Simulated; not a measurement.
**Run report: YPt, single-point calculation**

System: YPt (6 atoms in the cell).
Method: DFT PBE, scalar-relativistic, plane waves, PAW, no spin polarisation.

The structure was built on a prototype by a generator; it need not be a known phase. It belongs to a series of runs on one base structure; here: CoSn type (P6/mmm, No. 191). Figures and captions count atoms from 1; the log counts them from 0 in places.

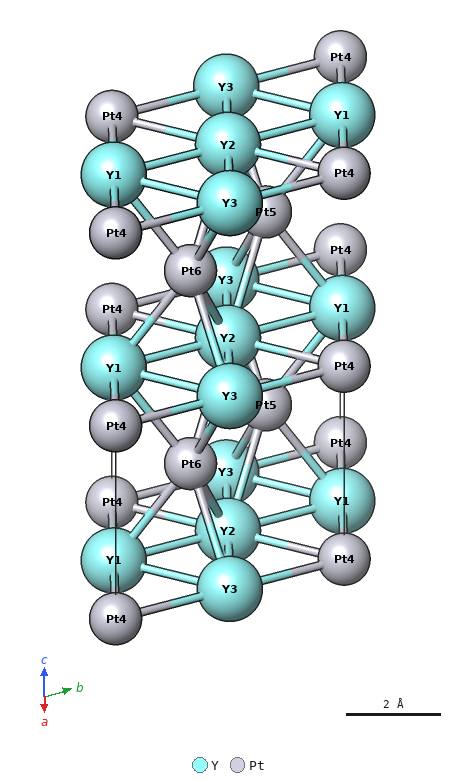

*The input geometry (ball-and-stick view of the cell of the calculation, repeated 1 × 1 × 2, seen at an oblique angle; atoms are numbered from 1 in the order of the input).*

Near neighbours in the crystal (not all of them lie inside the picture): Y has 6 Pt at 2.83 to 2.85 Å and 4 Y at 2.85 Å; Pt has 6 Y at 2.83 to 2.85 Å.

## Input
```yaml
crystal:
  lattice:
    - [5.7016236434, 0.0, 0.0]
    - [-2.8508118217, 4.937750918, 0.0]
    - [0.0, 0.0, 4.6001736214]
  atoms:
    - { symbol: "Y", position: [0.5, 0.0, 0.0] }
    - { symbol: "Y", position: [0.5, 0.5, 0.0] }
    - { symbol: "Y", position: [0.0, 0.5, 0.0] }
    - { symbol: Pt, position: [0.0, 0.0, 0.0] }
    - { symbol: Pt, position: [0.3333333333, 0.6666666667, 0.5] }
    - { symbol: Pt, position: [0.6666666667, 0.3333333333, 0.5] }
basis:
  ecutwfc: 420
kpoints:
  mp_grid: { grid: [6, 6, 4] }
hamiltonian:
  xc: pbe
scf:
  occupations: { method: gaussian, width: 0.1 }
  lower_state_search: "off"
output:
  forces: true
  stress: true
  eigenvalues: true
```

Hardware: 1 thread of Arm Neoverse V2, 24 GiB of memory available, shared host.

Command:
```bash
dft run input.yaml --threads 1 --pin off --max-ram 2560MiB --backend cpu --events-out ev --progress --plain --runs-dir out
```

## Log
```
Engine: dft, aarch64-unknown-linux-gnu
Pseudopotentials: kind: paw
Pseudopotential: Y, paw, valence charge 11, recommended cutoff 420 eV (normal), Y.paw
Pseudopotential: Pt, paw, valence charge 18, recommended cutoff 420 eV (normal), Pt.paw
Functional definition: PBE
  parameter kappa = 0.804
  parameter beta = 0.06672455060314922
  exchange = pbe_x(kappa = kappa, mu = beta*pi^2/3)
  correlation = pbe_c(beta = beta)
Crystal: 6 atoms, lattice volume = 129.510 Å³
Basis set: ecut = 420 eV, 2559 PW (Γ), exchange–correlation on 80×80×64 points (8 copies of the dense FFT grid, shifted against one another)
Bands: 53, of which v1, the nominal top of the filled ones, is band 44 counted from 1 (43 counted from 0)
Symmetry: 24 space group operations
Space group: P6/mmm (ITA 191), of the structure as read, at distance tolerance 5.1e-5 Å
k-points: 21 of 144
Non-local potential: Y, projectors of the file, l = 0: 3, l = 1: 2, l = 2: 2, l = 3: 1
Non-local potential: Pt, projectors of the file, l = 0: 3, l = 1: 2, l = 2: 2, l = 3: 1
PAW form: soft (Blöchl's): semilocal exchange-correlation on the pseudo side does not see the compensation charge
PAW one-centre angular grid: Y, 590 points (default); XC on 64 Gauss nodes
PAW one-centre angular grid: Pt, 590 points (default); XC on 64 Gauss nodes
Initial density: superposition of atomic densities (neutral atoms: chi_scale 0, normalization atom), corrected by the library's trained network
Initial wavefunctions: pseudopotential atomic-orbital guess
Functional: x = pbe(κ = 0.804, μ = 0.2195149727645171), c = pbe(β = 0.06672455060314922)
SCF iter   1: F=—  HF=-49114.554491 eV  |F-HF|=—  |Δ(HF+E_count)|=         —  Δρ=7.76e-3  dr2=9.75e-2  ethr=1.77e-3  ⟨swp⟩=6.0  Hψ=3864  notcnv=0
preconditioner: auto → LDOS  [metal: Δε(μ)=0.048 eV  Ē_g=11.017 eV  σ=0.100 eV  W_gap=0.26  n_scr=32 (ndim 8)  ℏωp=24.6 eV  f_vac=0.033  D(μ)=7.06/eV (n_scr^D=70)  β→1.0]
SCF iter   2: F=—  HF=-49114.542909 eV  |F-HF|=—  |Δ(HF+E_count)|=   1.16e-2  Δρ=4.23e-3  dr2=2.22e-2  ethr=1.12e-4  ⟨swp⟩=2.0  Hψ=1755  notcnv=0  defer=4
SCF iter   3: F=—  HF=-49114.541092 eV  |F-HF|=—  |Δ(HF+E_count)|=   1.82e-3  Δρ=2.11e-3  dr2=9.97e-3  ethr=2.56e-5  ⟨swp⟩=2.0  Hψ=1899  notcnv=0  defer=4
SCF iter   4: F=—  HF=-49114.539905 eV  |F-HF|=—  |Δ(HF+E_count)|=   1.19e-3  Δρ=8.17e-4  dr2=1.43e-3  ethr=1.15e-5  ⟨swp⟩=2.0  Hψ=1202  notcnv=0  defer=4
SCF iter   5: F=—  HF=-49114.539730 eV  |F-HF|=—  |Δ(HF+E_count)|=   1.76e-4  Δρ=2.79e-4  dr2=1.89e-4  ethr=1.64e-6  ⟨swp⟩=2.0  Hψ=1373  notcnv=0  defer=4
SCF iter   6: F=—  HF=-49114.539703 eV  |F-HF|=—  |Δ(HF+E_count)|=   2.61e-5  Δρ=5.78e-5  dr2=4.71e-6  ethr=2.18e-7  ⟨swp⟩=2.0  Hψ=1422  notcnv=0  defer=4
SCF iter   7: F=—  HF=-49114.539672 eV  |F-HF|=—  |Δ(HF+E_count)|=   3.10e-5  Δρ=1.35e-5  dr2=3.04e-7  ethr=5.42e-9  ⟨swp⟩=2.0  Hψ=1460  notcnv=0  defer=4
SCF iter   8: F=-49114.539673 eV  HF=-49114.539673 eV  |F-HF|=1.09e-8  |Δ(HF+E_count)|=   1.55e-7  Δρ=3.28e-6  dr2=2.28e-8  ethr=1.15e-10  ⟨swp⟩=9.5  Hψ=4266  notcnv=0
SCF 1 converged in 8 iterations: F = -49114.539673 eV  dr2 = 2.28e-8
  greatest PAW one-centre occupation: 1.000 electrons in one spin orbital (limit 2), on the Pt atom at site 3 (counted from 0), in its partial waves of l = 0
```

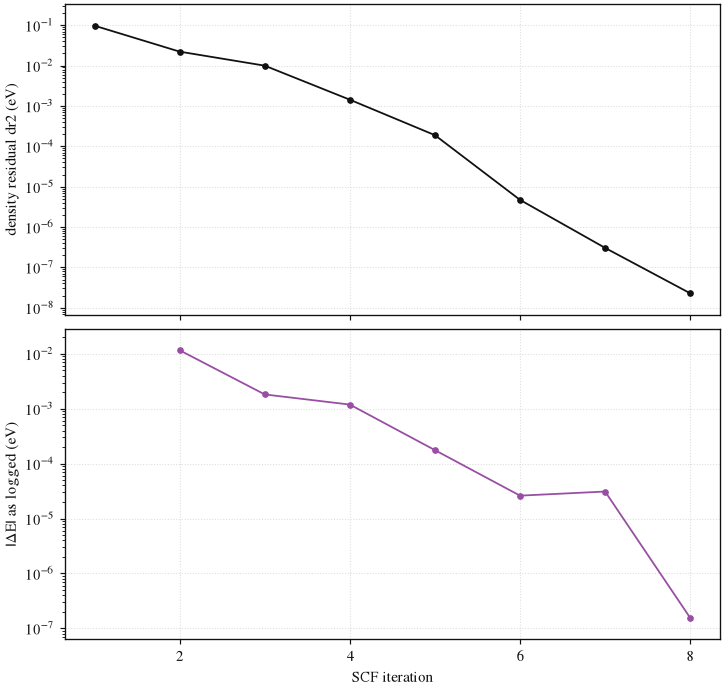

*Convergence of the self-consistent field: density residual dr2 and size of the energy change against the SCF iteration.*

The residual falls at every step.

```
SCF converged after 8 iterations
Free energy (F): -49114.539673 eV
Harris-Foulkes:  -49114.539673 eV  (|F-HF|=1.09e-8)
Internal energy: -49114.506676 eV  (E = F + TS)
E sigma→0 (E₀):  -49114.523175 eV
Entropy (-TS):   -0.032996 eV (-5.499 meV/atom)
Fermi energy:    14.726137 eV
--- Per-component energies (eV) ---
  E_band       = -1002.535750
  E_kinetic    = 2866.760304
  E_local      = -8243.479574  (includes V_loc(G=0)·N_el)
  E_nonlocal   = 756.238599
  E_hartree    = 3088.591097
  E_xc         = -1317.180152
  E_vxc        = -1521.291203  (∫ρ·V_xc dr)
  E_paw        = -36844.299493  (= ΣΔE_a)
  E_vpaw       = -1037.947665  (= ΣTr[D̂ρ^β])
  E_aug_tail   = 0.000585  (compensation charges beyond the density's cutoff)
  E_ewald      = -9421.138041
  E_smearing   = -0.032996  (= −TS)
  E_closure    = -0.000000  (closes the sum)
  Σ components = -49114.539673   (vs F -49114.539673, Δ=0.00e0)
--- Forces (eV/Å), atoms counted from 1 ---
  atom   1  Y     -0.00000000    -0.00000000     0.00000000
  atom   2  Y     -0.00000000    -0.00000000     0.00000000
  atom   3  Y      0.00000000     0.00000000     0.00000000
  atom   4  Pt     0.00000000     0.00000000     0.00000000
  atom   5  Pt    -0.00000000    -0.00000000     0.00000000
  atom   6  Pt    -0.00000000     0.00000000     0.00000000
  max |Σ_I F_I| component: 5.55e-17 eV/Å
--- Stress (GPa, compression-positive) ---
       24.773383       0.000000       0.000000
        0.000000      24.773383       0.000000
        0.000000       0.000000       4.512706
  P = ⅓ Tr σ = 18.0198 GPa (180.198 kbar)
--- Band table (eV; the first three rows and the last of 21) ---
  k-point 0: bands = ["-83.1175", "-83.1164", "-83.0258", "-37.5926", "-37.5873", "-37.4659", "-37.4659", "-37.2792", "-37.2792", "-37.2554", "-37.2554", "-36.9239", "-27.5487", "-27.0987", "-27.0987", "-9.2626", "-8.1598", "-8.1598", "-7.5222", "-7.1316", "-7.1316", "-6.7421", "-6.4703", "-6.4703", "8.5241", "9.6657", "10.5843", "10.5843", "10.6712", "10.9425", "10.9425", "11.7801", "11.7801", "11.9233", "11.9671", "11.9671", "12.3888", "12.3888", "12.5884", "12.5884", "13.1676", "13.3245", "15.0902", "15.1263", "15.1263", "16.0151", "17.0518", "17.0518", "17.6990", "18.1121", "18.1121", "18.1719", "18.1719"]
  k-point 1: bands = ["-83.1175", "-83.1164", "-83.0258", "-37.5939", "-37.5878", "-37.4659", "-37.4659", "-37.2789", "-37.2789", "-37.2554", "-37.2554", "-36.9239", "-27.5426", "-27.1000", "-27.1000", "-9.2324", "-8.1628", "-8.1628", "-7.5816", "-7.1237", "-7.1237", "-6.7416", "-6.4732", "-6.4732", "9.1324", "10.0935", "10.2890", "10.5030", "10.5030", "10.7261", "11.1149", "11.1149", "11.4252", "11.4252", "12.0895", "12.0895", "12.1807", "12.1807", "12.9303", "12.9303", "13.4244", "14.0297", "14.4385", "15.6084", "15.6084", "16.7623", "17.3095", "17.3095", "17.3506", "17.3506", "17.3897", "18.7396", "18.7396"]
  k-point 2: bands = ["-83.1175", "-83.1164", "-83.0258", "-37.5952", "-37.5883", "-37.4659", "-37.4659", "-37.2787", "-37.2787", "-37.2553", "-37.2553", "-36.9240", "-27.5365", "-27.1013", "-27.1013", "-9.2020", "-8.1658", "-8.1658", "-7.6400", "-7.1157", "-7.1157", "-6.7411", "-6.4760", "-6.4760", "9.4784", "9.7200", "10.3612", "10.3612", "10.7773", "11.1673", "11.1673", "11.3305", "11.3305", "11.7377", "11.8751", "12.2170", "12.2170", "12.2682", "12.2682", "13.0218", "13.0218", "13.3579", "14.7237", "15.7344", "15.7344", "16.3321", "16.6386", "16.6386", "18.4224", "18.4224", "18.7709", "19.0829", "19.0829"]
  k-point 20: bands = ["-83.1170", "-83.1170", "-83.0258", "-37.5918", "-37.5918", "-37.4663", "-37.4663", "-37.2806", "-37.2670", "-37.2670", "-37.2535", "-36.9240", "-27.3220", "-27.3220", "-27.1024", "-8.2321", "-8.2321", "-7.8965", "-7.3871", "-7.3871", "-7.2028", "-7.2028", "-7.1174", "-6.8745", "10.5852", "10.5852", "10.8832", "11.3054", "11.3448", "11.3448", "11.6045", "11.6045", "11.6213", "11.6213", "11.8489", "11.9797", "11.9797", "12.0888", "13.3677", "13.6452", "13.6452", "13.6597", "14.0289", "14.7581", "14.7581", "15.1334", "15.1334", "15.8537", "16.9983", "16.9983", "17.6281", "17.6281", "18.5666"]
```

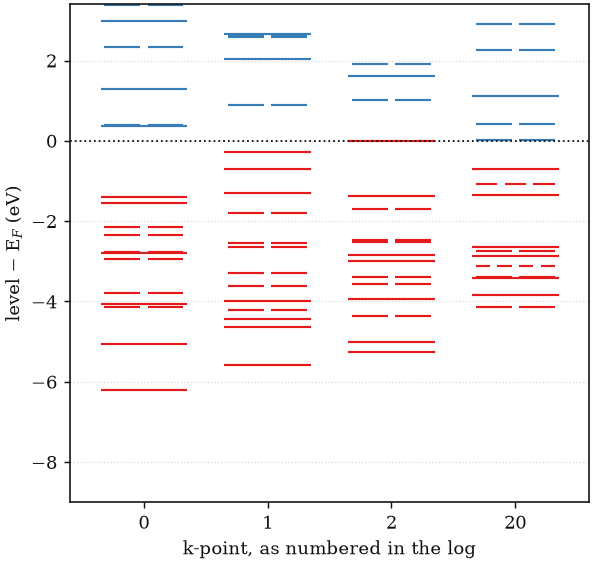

*Kohn–Sham levels near the Fermi level (dotted) at the few k-points that the log prints; levels within 0.02 eV of each other stand side by side.*

The system is metallic on the full mesh.

## Summary

- outcome: converged
- space group (tolerance 0.01 Å): P6/mmm (191)
- electrons treated: 87
- free energy: −49114.5397 eV
- Fermi energy: 14.726 eV
- gap on the k-point mesh: none (metallic)
- pressure: 18.02 GPa
- largest force (length of the vector): under 0.001 eV/Å
- wall time: 6.5 s
- peak memory: 0.42 GiB

Spin–orbit coupling is left out, which matters for Pt.
